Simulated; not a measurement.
GeSiH6ClF: several calculations on one system

## 1. Relaxation

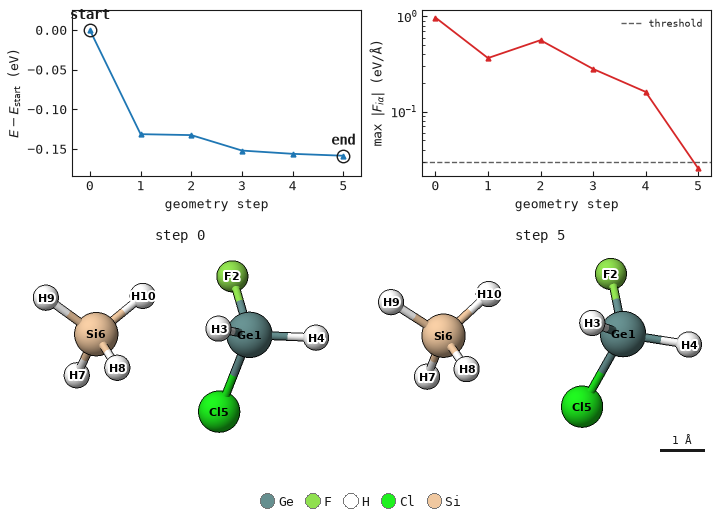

First and last geometry of a relaxation of GeSiH6ClF, with the history of the run. A ball-and-stick model, seen at a tilt.

The run was meant to prepare an end point of a later path (reaction) calculation, from a guessed geometry; whether the relaxed structure still is that end point isn't judged here.

Method: RKS PBE0-D4/def2-SVP.

The input:
```yaml
crystal:
  periodic: [false, false, false]
  atoms:
    - { symbol: Ge, position_ang: [-0.080379, 0.346772, -0.138049] }
    - { symbol: F, position_ang: [-0.551008, 0.438395, 1.502482] }
    - { symbol: H, position_ang: [1.430356, 0.143556, -0.209358] }
    - { symbol: H, position_ang: [-0.633505, 1.607163, -0.808736] }
    - { symbol: Cl, position_ang: [-1.083581, -1.340943, -1.007255] }
    - { symbol: Si, position_ang: [1.087554, -2.639326, 1.322573] }
    - { symbol: H, position_ang: [0.105461, -3.731703, 1.070199] }
    - { symbol: H, position_ang: [1.820878, -2.32685, 0.06228] }
    - { symbol: H, position_ang: [2.078789, -3.096988, 2.339393] }
    - { symbol: H, position_ang: [0.407835, -1.434176, 1.82507] }
basis:
  gaussian: { orbitals: def2-SVP }
hamiltonian:
  xc: pbe0
  dispersion: d4
relax:
  f_tol: 0.03
  max_steps: 50
```

Launched with:
```bash
dft run input.yaml --threads 4 --pin off --max-ram 5120MiB --backend cpu --events-out ev --progress --plain --runs-dir out
```

Question: Read the history and describe the run.

Answer: It converged. Over 5 geometry steps the energy falls by 0.158 eV. The largest force component goes from 0.97 to 0.025 eV/Å. The largest move after the best rigid fit is that of F2, 0.43 Å. By element the largest moves are F 0.43 Å, H 0.35 Å, Ge 0.31 Å, Si 0.29 Å, Cl 0.14 Å. Some distances before and after: Ge1–Si6 3.523 → 4.128 Å, Ge1–F2 1.709 → 1.733 Å, Si6–H10 1.472 → 1.493 Å.

| step | E − E(0), eV | largest force component, eV/Å |
| --- | --- | --- |
| 0 | 0.0000 | 0.9722 |
| 1 | -0.1313 | 0.3651 |
| 2 | -0.1324 | 0.5625 |
| 3 | -0.1519 | 0.2809 |
| 4 | -0.1561 | 0.1615 |
| 5 | -0.1585 | 0.0255 |

## 2. Relaxation

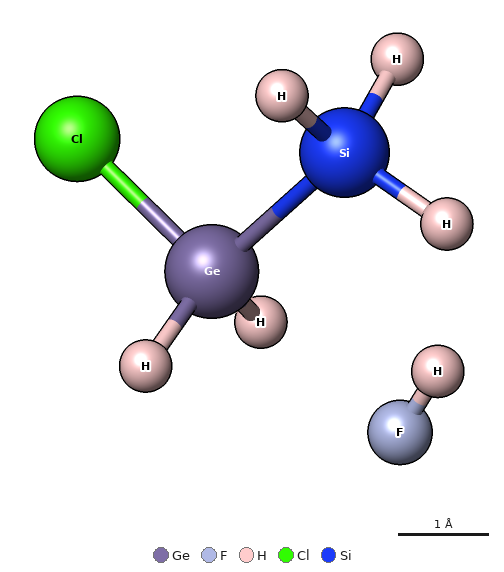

Starting structure of GeSiH₆ClF. Style: ball-and-stick. Shown at a tilt.

The run was meant to prepare an end point of a later path (reaction) calculation, from a guessed geometry; whether the relaxed structure still is that end point isn't judged here.

Theory: RKS PBE0-D4/def2-SVP.

The input:
```yaml
crystal:
  periodic: [false, false, false]
  atoms:
    - { symbol: Ge, position_ang: [0.018749, -0.514951, -0.328897] }
    - { symbol: F, position_ang: [0.550619, 0.436424, 2.337258] }
    - { symbol: H, position_ang: [1.055337, 0.591515, -0.556794] }
    - { symbol: H, position_ang: [-1.320711, 0.034533, 0.172763] }
    - { symbol: Cl, position_ang: [-0.390785, -1.378507, -2.299699] }
    - { symbol: Si, position_ang: [0.812776, -2.385852, 0.810923] }
    - { symbol: H, position_ang: [-0.251446, -3.427455, 0.895064] }
    - { symbol: H, position_ang: [2.017307, -2.933848, 0.123435] }
    - { symbol: H, position_ang: [1.224297, -2.057357, 2.223428] }
    - { symbol: H, position_ang: [0.866257, -0.398601, 2.581119] }
basis:
  gaussian: { orbitals: def2-SVP }
hamiltonian:
  xc: pbe0
  dispersion: d4
relax:
  f_tol: 0.03
  max_steps: 50
```

Command:
```bash
dft run input.yaml --threads 4 --pin off --max-ram 5120MiB --backend cpu --events-out ev --progress --plain --runs-dir out
```

**Predict the outcome.**

The energy falls by 0.019 eV in 5 accepted moves (7 points after the start). Largest force component: 0.52 eV/Å at the start, 0.0075 eV/Å at the end. The line search rejected the trial steps at points 4, 6 of the run, counted from 0. H10 moves most after the best rigid fit: 0.12 Å. Largest moves by element: H 0.12 Å, Cl 0.05 Å, Si 0.04 Å, F 0.04 Å, Ge 0.02 Å. Among the contacts that change: Ge1–Si6 2.330 → 2.380 Å. Cost: 18 s on 4 threads of Arm Neoverse V1, on a shared host, peak memory 0.28 GiB.

Final geometry:

```xyz
10

Ge    0.0108   -0.5122   -0.3466
F     0.5356    0.4748    2.3288
H     1.0462    0.6003   -0.5493
H    -1.3288    0.0269    0.1672
Cl   -0.3881   -1.3467   -2.3316
Si    0.8209   -2.4290    0.8087
H    -0.2514   -3.4615    0.8976
H     2.0150   -2.9824    0.1079
H     1.2391   -2.0867    2.2146
H     0.8830   -0.3176    2.6612
```

The end point in the same view:

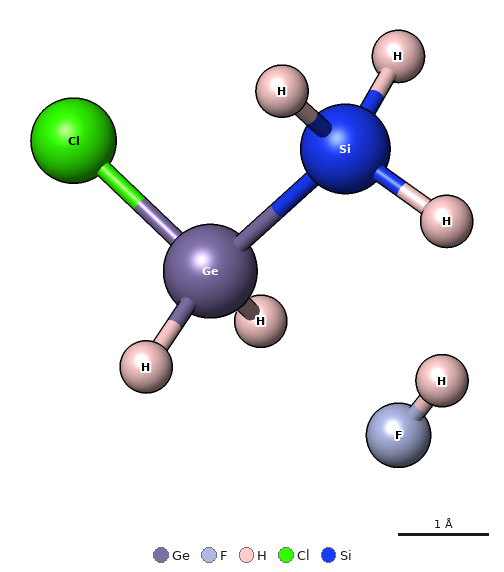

## 3. Path

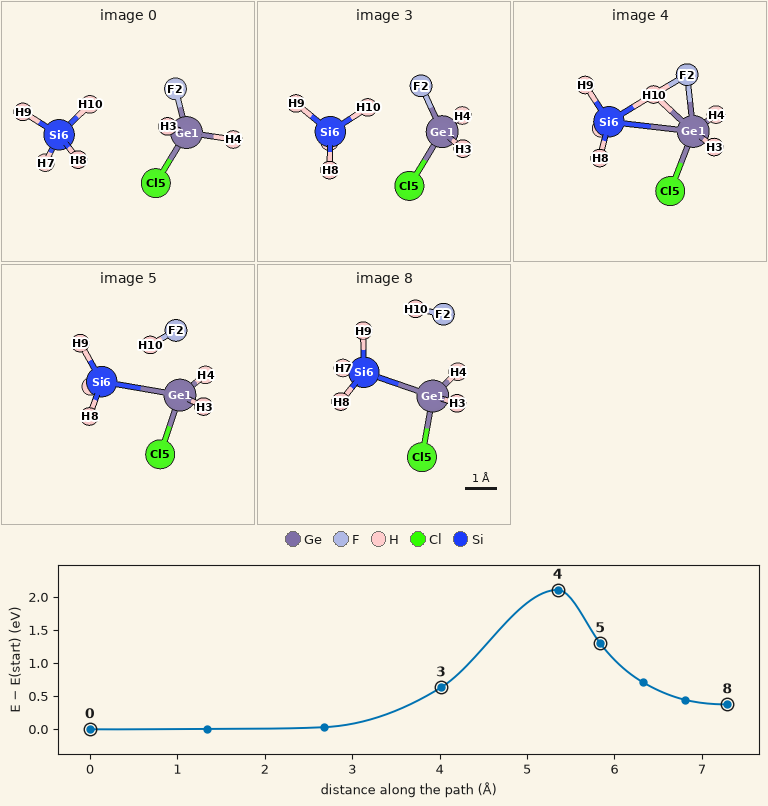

NEB run on GeSiH6ClF, made up at the start of GeH$_{2}$ClF and SiH$_{4}$. Images are numbered from 0 (start) to 8 (end). The picture is a ball-and-stick view, seen from a free direction.

All numbers below come from an electronic-structure code, RKS PBE0-D4/def2-SVP. Set-up: 7 movable images; climbing image; force threshold 0.05 eV/Å; iteration limit 60; starting path through a guess of the saddle point.

**Read off the barrier and say what moves.**

Forward barrier 2.11 eV, backward barrier 1.73 eV, with image 4 at the top; the reaction energy is +0.38 eV. Breaking: Ge1–F2 (1.73 → 2.00 at the top → 2.90 Å), Si6–H10 (1.49 → 1.74 at the top → 2.81 Å). Forming: F2–H10 (2.86 → 1.30 at the top → 0.93 Å), Ge1–Si6 (4.13 → 2.75 at the top → 2.38 Å). The band converged in 29 iterations. The largest component of the band force went from 3.8 to 0.047 eV/Å. The climbing image converged on the top of the path. Its vibrational analysis gives one imaginary mode (1052i cm⁻¹), as a transition state must have.

Limits of the set-up: the start holds two separate molecules, 2.9 Å apart at their closest, whose relative position is a soft coordinate.
